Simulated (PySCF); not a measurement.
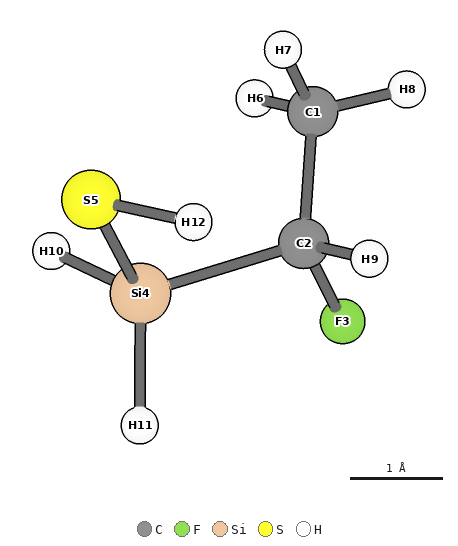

The structure (ball-and-stick view, seen at a tilt; atoms are numbered from 1 in the order of the input).

**NMR shielding calculation of C$_{2}$H$_{7}$FSSi**

The run: NMR shielding calculation of C$_{2}$H$_{7}$FSSi. Method and program: GIAO B97-2/pcSseg-1 NMR shielding, non-relativistic, IEF-PCM benzene (PySCF 2.14.0).

The geometry comes from this level: GFN2-xTB. Figures and captions count atoms from 1; the log counts them from 0 in places.

## Log
```
coarse grid: 10848 points
cycle   1  E = -867.8271006843  dE =  2.494e-01  |g| = 5.278e-01  |ddm| = 2.966e+00
cycle   2  E = -867.7954046802  dE =  3.170e-02  |g| = 7.205e-01  |ddm| = 9.006e-01
cycle   3  E = -867.8795475408  dE = -8.414e-02  |g| = 7.042e-02  |ddm| = 5.048e-01
cycle   4  E = -867.8804647994  dE = -9.173e-04  |g| = 2.671e-02  |ddm| = 7.427e-02
cycle   5  E = -867.8806164180  dE = -1.516e-04  |g| = 3.148e-03  |ddm| = 2.313e-02
cycle   6  E = -867.8806185384  dE = -2.120e-06  |g| = 1.251e-03  |ddm| = 4.301e-03
final grid: 95296 points
cycle   7  E = -867.9101759722  dE = -4.296e-05  |g| = 7.167e-03  |ddm| = 2.128e-02
cycle   8  E = -867.9101707383  dE =  5.234e-06  |g| = 9.074e-03  |ddm| = 9.144e-03
cycle   9  E = -867.9101825654  dE = -1.183e-05  |g| = 9.103e-04  |ddm| = 5.562e-03
cycle  10  E = -867.9101826694  dE = -1.040e-07  |g| = 3.022e-04  |ddm| = 6.782e-04
cycle  11  E = -867.9101826924  dE = -2.305e-08  |g| = 4.027e-05  |ddm| = 2.936e-04
cycle  12  E = -867.9101826928  dE = -3.165e-10  |g| = 1.050e-05  |ddm| = 3.898e-05
```

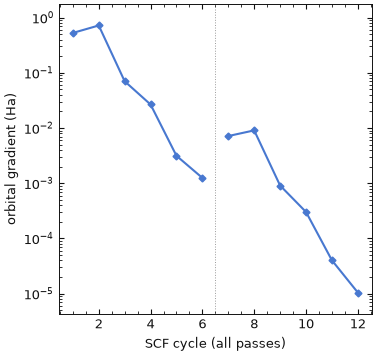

Convergence of the self-consistent field: orbital gradient against the SCF cycle. The dotted line marks the change from a coarse to the final integration grid. The first 6 cycles use a coarse grid, the final grid takes over at cycle 7, and the field converges after 12 cycles in all.

```
converged SCF energy = -867.9101826928

GIAO shielding tensors (ppm)
atom      isotropic    diamagn.    paramagn.     s11        s22        s33       span
  0 C      165.850     248.929     -83.079    152.297    162.056    183.196     30.899
  1 C       96.049     248.467    -152.419     51.356     72.525    164.265    112.910
  2 F      412.257     474.297     -62.040    387.731    402.327    446.714     58.983
  3 Si     384.824     879.554    -494.730    359.958    374.618    419.896     59.937
  4 S      773.926    1058.303    -284.377    684.420    712.039    925.320    240.899
  5 H       30.262      30.354      -0.092     26.612     28.786     35.387      8.775
  6 H       30.244      30.855      -0.611     25.285     30.326     35.120      9.835
  7 H       29.885      29.059       0.826     25.905     27.406     36.344     10.439
  8 H       26.892      31.518      -4.625     24.381     26.866     29.430      5.049
  9 H       27.446      29.249      -1.804     24.405     25.644     32.288      7.883
 10 H       26.888      28.863      -1.974     22.654     25.552     32.459      9.805
 11 H       31.686      31.266       0.420     23.668     28.223     43.168     19.500
```

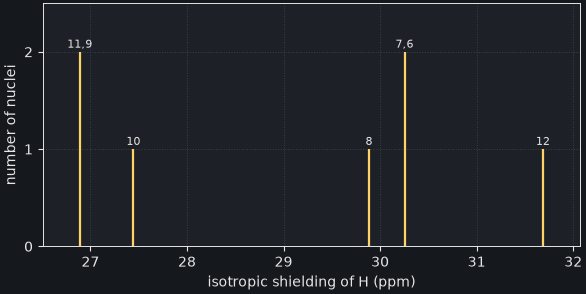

Isotropic shieldings of the hydrogen nuclei in this fixed geometry, labelled by atom number; shielding grows to the right, so chemical shift grows to the left. The least shielded is H11 (26.9 ppm), the most shielded H12 (31.7 ppm).

This output came from the following input.

## Input file
```
{"job": {"xc": "B97-2", "basis": "pcSseg-1", "solvent": "benzene", "kind": "nmr", "pop": false}, "charge": 0, "multiplicity": 1}
C      1.473776     0.207078    -0.496210
C      0.480401    -0.523503     0.392857
F      0.795401    -1.880236     0.400105
Si    -1.350715    -0.366976    -0.177051
S     -1.990128     1.657055     0.168404
H      1.419029    -0.176312    -1.512412
H      1.242838     1.269215    -0.506971
H      2.489510     0.068632    -0.130247
H      0.610369    -0.204331     1.436085
H     -1.463336    -0.537879    -1.615622
H     -2.170463    -1.282778     0.606585
H     -1.535484     1.769349     1.408450
```

The first line tells a small driver script what to run in PySCF; the rest is the geometry in Å.

Launch command:
```bash
OMP_NUM_THREADS=1 python <driver script> task.json out
```

## Key numbers

| quantity | value |
| --- | --- |
| outcome | converged |
| total energy | −867.910183 hartree |
| HOMO | −7.21 eV |
| LUMO | 0.27 eV |
| dipole moment | 1.23 D |
| isotropic shielding, C | 96.0 to 165.8 ppm |
| isotropic shielding, F | 412.3 ppm |
| isotropic shielding, Si | 384.8 ppm |
| isotropic shielding, S | 773.9 ppm |
| isotropic shielding, H | 26.9 to 31.7 ppm |
| hardware | 1 CPU thread, shared host |
| wall time | 8.6 s |
| peak memory | 0.77 GiB |

Hardware: one thread of Arm Neoverse V2. The machine was shared with other jobs.
